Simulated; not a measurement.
## SiTe2 monolayer (2H): relaxing the cell for a phonon run

Task: relax SiTe2 monolayer (2H) tightly.

Calculated with an electronic-structure code; DFT PBE, scalar-relativistic, plane waves, PAW.

## 1. Set-up

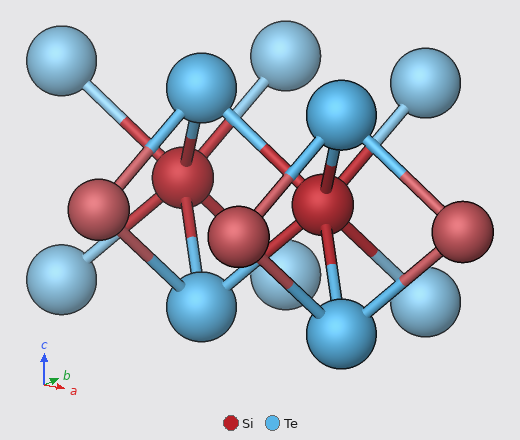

The cell as given, slightly off an axis (silicon red, tellurium blue). 2×1×1 cells are drawn. Some periodic images of atoms are drawn too.

The cell holds 3 atoms: 1 Si and 2 Te. Its edges and angles: a = 3.680 Å, b = 3.680 Å, c = 20.000 Å, α = 90.0°, β = 90.0°, γ = 120.0°. Vacuum lies along c.

## 2. Probe on a coarse mesh

First a cheap look: the gap decides the mesh and the occupations, the pressure tells how far the cell has to move.

The program solves this slab on a cell height of its own, 31.0 Å, in place of the one typed.

File input.yaml:

```yaml
crystal:
  lattice:
    - [3.68, 0.0, 0.0]
    - [-1.84, 3.18697, 0.0]
    - [0.0, 0.0, 20.0]
  atoms:
    - { symbol: Si, position: [0.333333, 0.666667, 0.5] }
    - { symbol: Te, position: [0.666667, 0.333333, 0.59] }
    - { symbol: Te, position: [0.666667, 0.333333, 0.41] }
  periodic: [true, true, false]
kpoints:
  mp_grid: { grid: [6, 6, 1] }
hamiltonian:
  xc: pbe
scf:
  occupations: { method: gaussian, width: 0.1 }
output:
  forces: true
  stress: true
  eigenvalues: true
```

On the command line:

```sh
> dft run input.yaml --threads 8 --pin off --max-ram 14336MiB --backend cpu --events-out ev --progress --plain --runs-dir out
```

Numbers of over 12 decimals in the logs are rounded to 6 here.

Log:

```text
[...]
--- Band table (eV; the first three rows and the last of 7) ---
  k-point 0: bands = [... 14 lower, -5.1761, -5.1761, -3.8547, -3.7404, -3.7404, -1.9518, -1.9518, -1.0042]
  k-point 1: bands = [... 14 lower, -7.3050, -5.8729, -5.7151, -4.2446, -3.5285, -2.1103, -1.2467, -0.5071]
  k-point 2: bands = [... 14 lower, -8.7331, -6.7601, -6.1380, -5.0164, -5.0130, -2.6958, -1.5110, -0.8704]
  k-point 6: bands = [... 14 lower, -9.3627, -8.4094, -8.0516, -5.1707, -5.0853, -3.5922, -1.0300, 0.4857]
[key lines of the parts left out:]
SCF converged after 9 iterations
Free energy (F): -14594.699338 eV
Fermi energy:    -5.070687 eV
P = ½ c Tr σ = -0.5006 N/m
```

The job ended after 1.5 s (8 threads of Intel Xeon 6975P-C (Granite Rapids), shared host; peak memory 0.73 GiB).

Numbers from this step:

| Property | Result |
| --- | --- |
| gap on the k-mesh | 0 eV |
| area per atom | 3.909 Å² |

The coarse mesh shows no gap.

## 3. Bringing the structure to rest

Harmonic phonons are second derivatives at a point where the forces vanish, and they are wanted at zero stress, so atoms and cell are relaxed first.

The program solves this slab on a cell height of its own, 31.0 Å, in place of the one typed.

input.yaml, the sections that differ from step 2:

```yaml
kpoints:
  mp_grid: { grid: [15, 15, 1] }
output:
  forces: true
  stress: true
  eigenvalues: true
  write_density: true
  write_potential: true
  elf: true
  volumetric_format: npy
relax:
  adjacent_minimum: "off"
  f_tol: 0.005
  max_steps: 80
  cell: { stress_2d_tol: 0.02 }
# crystal, hamiltonian, scf: as in step 2
```

Log:

```text
[...]
Crystal: 3 atoms, lattice volume = 363.570 Å³
Basis set: ecut = 420 eV, 7087 PW (Γ), exchange–correlation on 50×50×432 points (8 copies of the dense FFT grid, shifted against one another)
Bands: 22, of which v1, the nominal top of the filled ones, is band 18 counted from 1 (17 counted from 0)
Symmetry: 12 space group operations
[...]
k-points: 27 of 225 (time reversal used)
[...]
SCF iter   1: F=—  HF=-14594.780329 eV  |F-HF|=—  |Δ(HF+E_count)|=         —  Δρ=1.42e-3  dr2=9.17e-3  ethr=1.77e-3  ⟨swp⟩=13.2  Hψ=4432  notcnv=0
[...]
SCF iter   7: F=-14594.780173 eV  HF=-14594.780173 eV  |F-HF|=1.89e-8  |Δ(HF+E_count)|=   7.64e-8  Δρ=2.77e-6  dr2=9.34e-8  ethr=2.78e-10  ⟨swp⟩=18.9  Hψ=6612  notcnv=0
SCF 1 converged in 7 iterations: F = -14594.780173 eV  dr2 = 9.34e-8
[...]
relax step   1: F+E_penalty+E_count = -14594.78017277 eV  Δ(F+E_penalty+E_count) = +0.000e0 eV  max|allowed force component| = 3.872e-1 eV/Å  Δτ_max = 0.0000 Å  P = -0.777 N/m  Ω = 363.570 Å³  fix = [c, alpha, beta]  reactions: c -0.000 N/m  (7 SCF iters, dr2 threshold 1.00e-7 eV, accepted)
Crystal: 3 atoms, lattice volume = 347.446 Å³
Basis set: ecut = 420 eV, 6691 PW (Γ), exchange–correlation on 50×50×432 points (8 copies of the dense FFT grid, shifted against one another)
[...]
iter 1 solved again at ethr=7.48e-5 eV; its pass at ethr=3.10e-3 eV (dr2=2.69e-2 eV) is discarded
[...]
SCF iter   6: F=-14594.828729 eV  HF=-14594.828729 eV  |F-HF|=6.89e-8  |Δ(HF+E_count)|=   2.23e-6  Δρ=7.98e-6  dr2=2.90e-7  ethr=8.33e-10  ⟨swp⟩=16.6  Hψ=7047  notcnv=0
SCF 2 converged in 6 iterations: F = -14594.828729 eV  dr2 = 2.90e-7
[...]
relax step   2: F+E_penalty+E_count = -14594.82872865 eV  Δ(F+E_penalty+E_count) = -4.856e-2 eV  max|allowed force component| = 2.716e-1 eV/Å  Δτ_max = 0.1506 Å  P = -1.011 N/m  Ω = 347.446 Å³  energy of the carried Pulay correction = +5.830e-4 eV  fix = [c, alpha, beta]  reactions: c -0.000 N/m  (6 SCF iters, dr2 threshold 3.00e-7 eV, accepted)
Crystal: 3 atoms, lattice volume = 345.657 Å³
Basis set: ecut = 420 eV, 6637 PW (Γ), exchange–correlation on 50×50×432 points (8 copies of the dense FFT grid, shifted against one another)
[...]
SCF iter   5: F=-14594.844605 eV  HF=-14594.844605 eV  |F-HF|=1.43e-7  |Δ(HF+E_count)|=   1.32e-6  Δρ=6.38e-6  dr2=1.44e-7  ethr=8.33e-10  ⟨swp⟩=17.4  Hψ=7208  notcnv=0
SCF 3 converged in 5 iterations: F = -14594.844605 eV  dr2 = 1.44e-7
relax step   3: F+E_penalty+E_count = -14594.84460539 eV  Δ(F+E_penalty+E_count) = -1.588e-2 eV  max|allowed force component| = 9.461e-2 eV/Å  Δτ_max = 0.0369 Å  P = -0.318 N/m  Ω = 345.657 Å³  energy of the carried Pulay correction = +6.493e-4 eV  fix = [c, alpha, beta]  reactions: c -0.000 N/m  (5 SCF iters, dr2 threshold 3.00e-7 eV, accepted)
[...]
relax step   4: F+E_penalty+E_count = -14594.84648902 eV  Δ(F+E_penalty+E_count) = -1.884e-3 eV  max|allowed force component| = 3.368e-3 eV/Å  Δτ_max = 0.0163 Å  P = -0.049 N/m  Ω = 345.122 Å³  energy of the carried Pulay correction = +6.692e-4 eV  fix = [c, alpha, beta]  reactions: c -0.000 N/m  (5 SCF iters, dr2 threshold 3.00e-7 eV, accepted)
[...]
relax step   5: F+E_penalty+E_count = -14594.84650365 eV  Δ(F+E_penalty+E_count) = -1.463e-5 eV  max|allowed force component| = 1.255e-3 eV/Å  Δτ_max = 0.0001 Å  P = -0.032 N/m  Ω = 345.004 Å³  energy of the carried Pulay correction = +6.736e-4 eV  fix = [c, alpha, beta]  reactions: c -0.000 N/m  (4 SCF iters, dr2 threshold 3.22e-9 eV, accepted)
[...]
relax step   6: F+E_penalty+E_count = -14594.84652285 eV  Δ(F+E_penalty+E_count) = -1.920e-5 eV  max|allowed force component| = 6.161e-4 eV/Å  Δτ_max = 0.0004 Å  P = +0.001 N/m  Ω = 344.712 Å³  energy of the carried Pulay correction = +6.845e-4 eV  fix = [c, alpha, beta]  reactions: c +0.000 N/m  (4 SCF iters, dr2 threshold 1.40e-9 eV, accepted)
Basis set: ecut = 420 eV, 6625 PW (Γ), exchange–correlation on 48×48×432 points (8 copies of the dense FFT grid, shifted against one another)
[...]
SCF iter   1: F=—  HF=-14594.845864 eV  |F-HF|=—  |Δ(HF+E_count)|=         —  Δρ=2.15e-5  dr2=2.28e-7  ethr=7.68e-7  ⟨swp⟩=5.2  Hψ=6717  notcnv=0
eigensolver tolerance schedule: the retry pair's looser diagonalisation over-reported the residual by 1212.44 of it (diagonalisation noise at 0.43 of the residual, at the tolerance the schedule requests for it); recorded, not acted on — ethr = c·dr2/N_el stays at c = 1.0e-1
[...]
SCF iter   2: F=—  HF=-14594.845901 eV  |F-HF|=—  |Δ(HF+E_count)|=   3.66e-5  Δρ=5.70e-6  dr2=9.71e-8  ethr=6.33e-10  ⟨swp⟩=5.3  Hψ=1935  notcnv=0
[...]
SCF iter   5: F=-14594.845901 eV  HF=-14594.845901 eV  |F-HF|=3.35e-10  |Δ(HF+E_count)|=   1.27e-9  Δρ=2.67e-8  dr2=2.45e-12  ethr=1.00e-12  ⟨swp⟩=15.8  Hψ=5076  notcnv=0
SCF 7 converged in 5 iterations: F = -14594.845901 eV  dr2 = 2.45e-12
relax step   7: F+E_penalty+E_count = -14594.84590072 eV  Δ(F+E_penalty+E_count) = +6.221e-4 eV  max|allowed force component| = 4.953e-4 eV/Å  Δτ_max = 0.0000 Å  P = -0.002 N/m  Ω = 344.712 Å³  fix = [c, alpha, beta]  reactions: c -0.000 N/m  stress off target by 1.97e-3 N/m on what of the cell is left free  SCF on the basis re-selected at this cell (its energy is not comparable with the rows above)  (5 SCF iters)
basis re-selected at this cell: Δ(F+E_penalty+E_count) = +6.221e-4 eV, ΔP = -0.003 N/m vs the last step (what re-selecting the basis moved, of the pressure what is left beyond the Pulay correction that the steps carried, after the strain that the cell walked since its last selection, with what the two solves' SCF thresholds leave and, on support functions, any second-order correction that the steps lacked; it is no measure of the basis error at this ecutwfc). The dense FFT grid was sized anew with the basis: this SCF ran on 24×24×216 points, the steps before it on 25×25×216, so part of this shift can come from that change (see relax.cell in the input reference). [rest of the remark cut]
SCF converged after 5 iterations
Free energy (F): -14594.845901 eV
[...]
Internal energy: -14594.835731 eV  (E = F + TS)
E sigma→0 (E₀):  -14594.840816 eV
Entropy (-TS):   -0.010169 eV (-3.390 meV/atom)
Fermi energy:    -4.854189 eV
[...]
--- Forces (eV/Å), atoms counted from 1 ---
  atom   1  Si     0.00000000     0.00000000     0.00000000
  atom   2  Te     0.00000000    -0.00000000    -0.00049525
  atom   3  Te     0.00000000    -0.00000000     0.00049525
  max |Σ_I F_I| component: 2.16e-16 eV/Å
--- 2D stress c σ (N/m, compression-positive) ---
       -0.001969      -0.000000       0.000000
       -0.000000      -0.001969       0.000000
        0.000000       0.000000      -0.000000
  P = ½ c Tr σ = -0.0020 N/m
--- Band table (eV; the first three rows and the last of 27) ---
  k-point 0: bands = [... 14 lower, -4.3507, -4.3507, -3.6334, -3.1817, -3.1817, -1.3241, -1.3241, -0.8393]
  k-point 1: bands = [... 14 lower, -5.1004, -4.5164, -3.7031, -3.3051, -3.2926, -1.5198 (-1.5198°), -1.1723, -0.7003]
  k-point 2: bands = [... 14 lower, -6.3039, -4.9036, -4.7974, -3.5787, -3.1666, -1.9206, -0.8661, -0.4657]
  k-point 26: bands = [... 14 lower, -9.2616, -8.2124, -8.0544, -5.3004, -5.2474, -3.8359, -1.2055, 0.4524]
  ° read free of the cell's end (the report's vacuum.weakly_bound_levels)
--- Relaxed structure (6 steps of the walk, 6 accepted, 1 SCFs on fresh bases) ---
  F+E_penalty+E_count = -14594.84590072 eV   max|allowed force component| = 4.953e-4 eV/Å   (the final SCF, on the basis selected at the relaxed cell)
  cell:  # Å, volume = 344.7116 Å³
    - [3.583289, 0, 0]
    - [-1.791644, 3.103219, 0]
    - [0, 0, 31.0]
  atoms:
    - { symbol: Si, position: [0.333333, 0.666667, 0.322581] }
    - { symbol: Te, position: [0.666667, 0.333333, 0.383799] }
    - { symbol: Te, position: [0.666667, 0.333333, 0.261363] }
```

Run time: 12 s. Hardware: 8 threads; peak memory 0.99 GiB; 87 s of CPU time.

The steps of the relaxation:

```
step  energy less that of the first step (eV)  largest force component (eV/Å)  volume (Å³)
   1                                   0.0000                          0.3872       363.57
   2                                  -0.0486                          0.2716       347.45
   3                                  -0.0644                          0.0946       345.66
   4                                  -0.0663                          0.0034       345.12
   5                                  -0.0663                          0.0013       345.00
   6                                  -0.0664                          0.0006       344.71
  7*                                  -0.0657                          0.0005       344.71
```

Relaxation steps marked * repeat the geometry before them on a plane-wave basis chosen anew for their cell, so energy and pressure can jump there.

The run keeps the 12 symmetry operations that it works with, so distortions that break them were not tested.

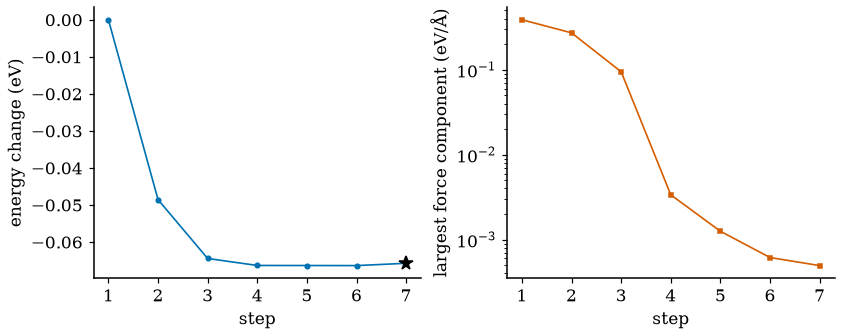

Energy and largest force along the relaxation. Stars mark steps on a basis chosen anew.

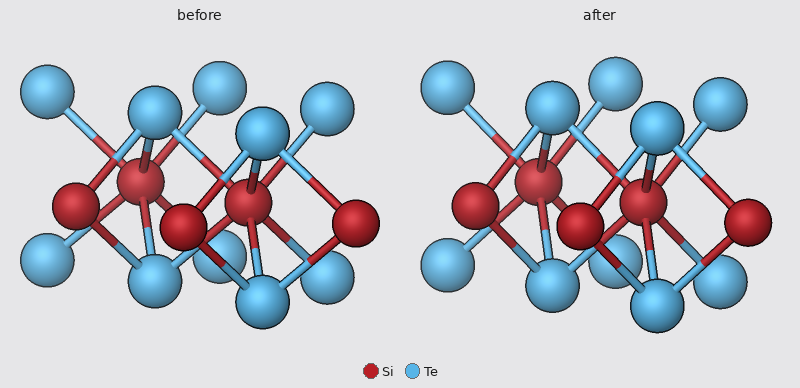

The structure before and after the relaxation, drawn at the same scale.

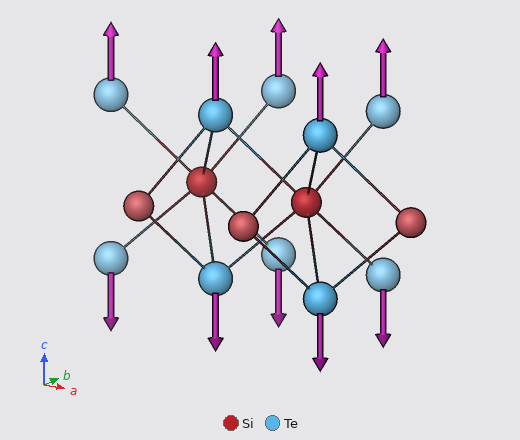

Displacements in the relaxation, exaggerated, measured against the changing cell; the longest in the cell stands for 0.10 Å. 2×1×1 cells are drawn. Some periodic images of atoms are drawn too.

```
cell as run  before  after  change
      a (Å)   3.680  3.583  -2.6 %
      b (Å)   3.680  3.583  -2.6 %
```

The atoms that moved most (Å, along periodic axes as changes of fractional coordinates times the final cell, across vacuum about the mean position):

```
atom     dx     dy      dz  length
 Te2  0.000  0.000   0.098   0.098
 Te3  0.000  0.000  -0.098   0.098
```

Final coordinates:

```xyz
3
Lattice="3.5833 0.0000 0.0000 -1.7916 3.1032 0.0000 0.0000 0.0000 31.0000" Properties=species:S:1:pos:R:3
Si    0.0000    2.0688   10.0000
Te    1.7916    1.0344   11.8978
Te    1.7916    1.0344    8.1022
```

This step gave:

| Quantity | Value |
| --- | --- |
| area per atom | 3.707 Å² |

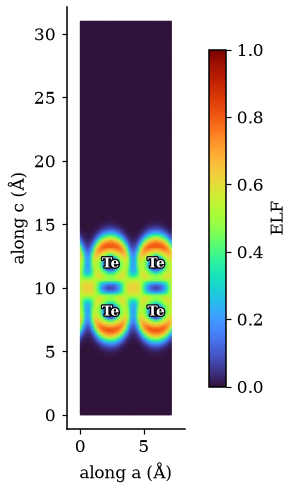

ELF in the ac plane at fractional y = 0.333, with atoms of Te within 0.2 Å of it. It is the smooth field of the valence electrons, not physical close to the nuclei.

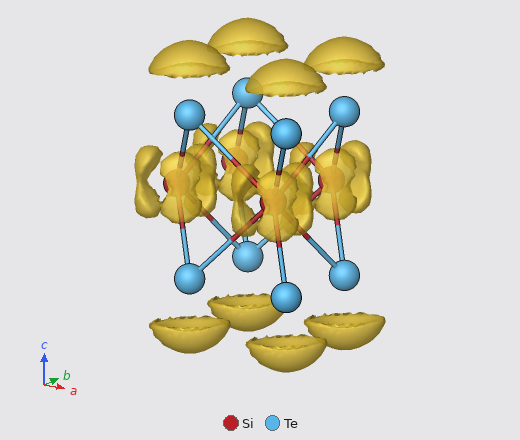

Surface of ELF = 0.73. 2×2×1 cells are drawn.

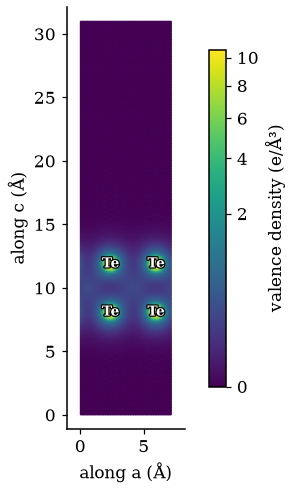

Valence density in the ac plane at fractional y = 0.333, with atoms of Te within 0.2 Å of it. It is the smooth field of the valence electrons, not physical close to the nuclei. The colour scale is stretched toward low values.

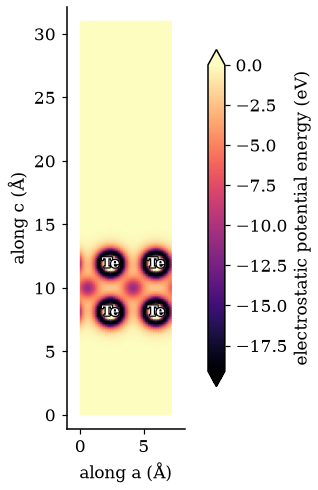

Electrostatic potential energy in the ac plane at fractional y = 0.333, with atoms of Te within 0.2 Å of it. With pseudopotentials it is smooth inside the atoms' cores, unlike the true potential.

The cell shrank by 2.6 % in its periodic edges. First to last step the energy falls by 0.066 eV, across changes of basis; the largest move, 0.10 Å, is that of Te2 and 1 other atom alike.

## 4. Relaxing to small forces for the phonons

Phonons need a cell at rest on their own settings, so the relaxation is repeated with tight tolerances on forces and stress, using the mesh and the filling of the phonon run that follows.

input.yaml, the sections that differ from step 3:

```yaml
crystal:
  lattice:
    - [3.5832888278, 0.0, 0.0]
    - [-1.7916444139, 3.103219154, 0.0]
    - [0.0, 0.0, 31.0]
  atoms:
    - { symbol: Si, position: [0.3333333333, 0.6666666667, 0.3225806452] }
    - { symbol: Te, position: [0.6666666667, 0.3333333333, 0.3837985383] }
    - { symbol: Te, position: [0.6666666667, 0.3333333333, 0.261362752] }
  periodic: [true, true, false]
kpoints:
  mp_grid: { grid: [18, 18, 1] }
scf:
  occupations: { method: methfessel_paxton, width: 0.15 }
relax:
  adjacent_minimum: "off"
  f_tol: 0.001
  max_steps: 60
  cell: { stress_2d_tol: 0.002 }
# hamiltonian, output: as in step 3
```

Log:

```text
[...]
Crystal: 3 atoms, lattice volume = 344.712 Å³
Basis set: ecut = 420 eV, 6625 PW (Γ), exchange–correlation on 48×48×432 points (8 copies of the dense FFT grid, shifted against one another)
Bands: 22, of which v1, the nominal top of the filled ones, is band 18 counted from 1 (17 counted from 0)
[... 1 set-up line as in the run before ...]
[...]
° read free of the cell's end (the report's vacuum.weakly_bound_levels)
--- Relaxed structure (5 steps of the walk, 4 accepted, 1 SCFs on fresh bases) ---
[...]
cell:  # Å, volume = 343.3645 Å³
    - [3.576280, 0, 0]
    - [-1.788140, 3.097149, 0]
    - [0, 0, 31.0]
  atoms:
    - { symbol: Si, position: [0.333333, 0.666667, 0.322581] }
    - { symbol: Te, position: [0.666667, 0.333333, 0.384050] }
    - { symbol: Te, position: [0.666667, 0.333333, 0.261111] }
[key lines of the parts left out:]
SCF converged after 7 iterations
Free energy (F): -14594.842928 eV
Fermi energy:    -4.857937 eV
P = ½ c Tr σ = -0.0007 N/m
```

The job ended after 14 s (8 threads; peak memory 1 GiB; 100 s of CPU time).

Step by step:

```
step  energy less that of the first step (eV)  largest force component (eV/Å)  volume (Å³)
   1                                   0.0000                          0.0447       344.71
   2                                   0.0001                          0.0689       342.95
   3                                  -0.0005                          0.0008       343.66
   4                                  -0.0005                          0.0023       343.44
   5                                  -0.0006                          0.0000       343.36
  6*                                  -0.0005                          0.0000       343.36
```

Relaxation steps marked * repeat the geometry before them on a plane-wave basis chosen anew for their cell, so energy and pressure can jump there. Relaxation step 2 was tried and not accepted.

The run keeps the 12 symmetry operations that it works with, so distortions that break them were not tested.

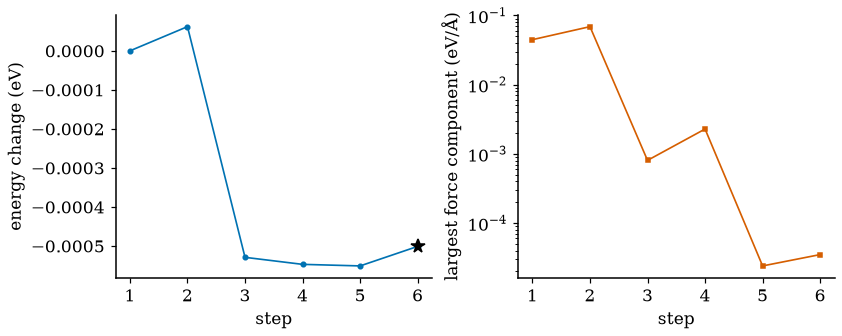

Energy and largest force along the relaxation. Stars mark steps on a basis chosen anew.

```
cell as run  before  after  change
      a (Å)   3.583  3.576  -0.2 %
      b (Å)   3.583  3.576  -0.2 %
```

Final coordinates:

```xyz
3
Lattice="3.5763 0.0000 0.0000 -1.7881 3.0971 0.0000 0.0000 0.0000 31.0000" Properties=species:S:1:pos:R:3
Si    0.0000    2.0648   10.0000
Te    1.7881    1.0324   11.9056
Te    1.7881    1.0324    8.0944
```

This step gave:

| Item | Value |
| --- | --- |
| area per atom | 3.692 Å² |

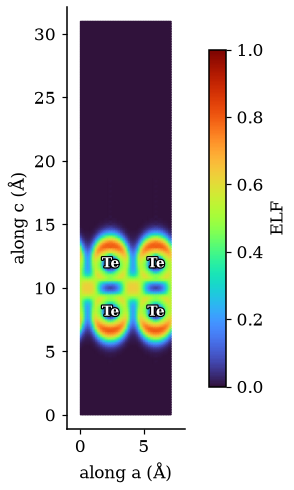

ELF in the ac plane at fractional y = 0.333, with atoms of Te within 0.2 Å of it. It is the smooth field of the valence electrons, not physical close to the nuclei.

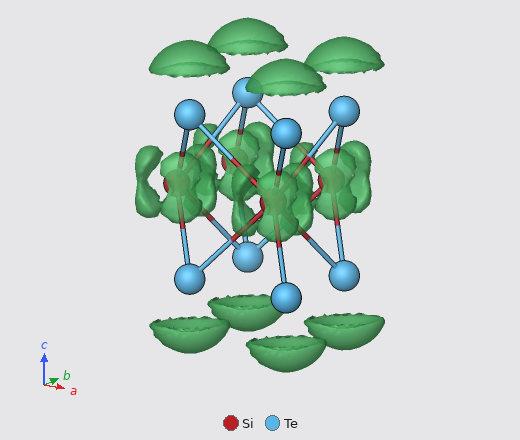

Surface of ELF = 0.73. 2×2×1 cells are drawn.

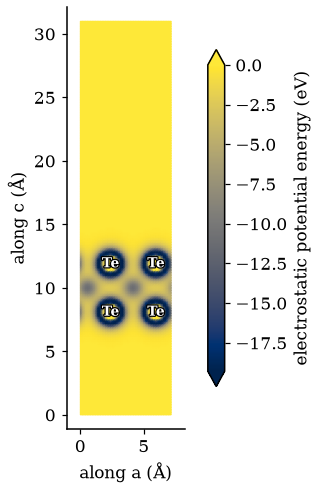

Electrostatic potential energy in the ac plane at fractional y = 0.333, with atoms of Te within 0.2 Å of it. With pseudopotentials it is smooth inside the atoms' cores, unlike the true potential.

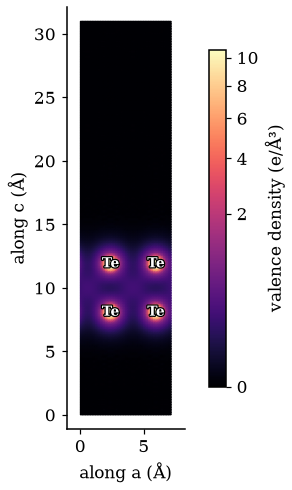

Valence density in the ac plane at fractional y = 0.333, with atoms of Te within 0.2 Å of it. It is the smooth field of the valence electrons, not physical close to the nuclei. The colour scale is stretched toward low values.

The largest force component left is 0.035 meV/Å, within the tolerances set.

## 5. What came out

| Quantity | Value |
| --- | --- |
| space group after relaxation (within 0.01 Å) | P-6m2 |
| lattice constant a | 3.576 Å |
| lattice constant b | 3.576 Å |
| area per atom | 3.69 Å² |

In words: The largest force component left is 0.035 meV/Å, within the tolerances set. The relaxation keeps the symmetry of its start, so it says nothing on stability against lower symmetry. Spin-orbit coupling is left out, which can matter for the heavy elements here. The starting cell was built on a prototype and not taken from a measurement.

[Logs are printed without paths, hosts, clocks, repeated set-up lines and the standing remarks that a program may print on its own settings, such as how far it seeks lower states.]

[Hosts, paths, dates, database ids (printed as entryN), source tags and the programs' standing remarks are cut or masked in the printed files.]
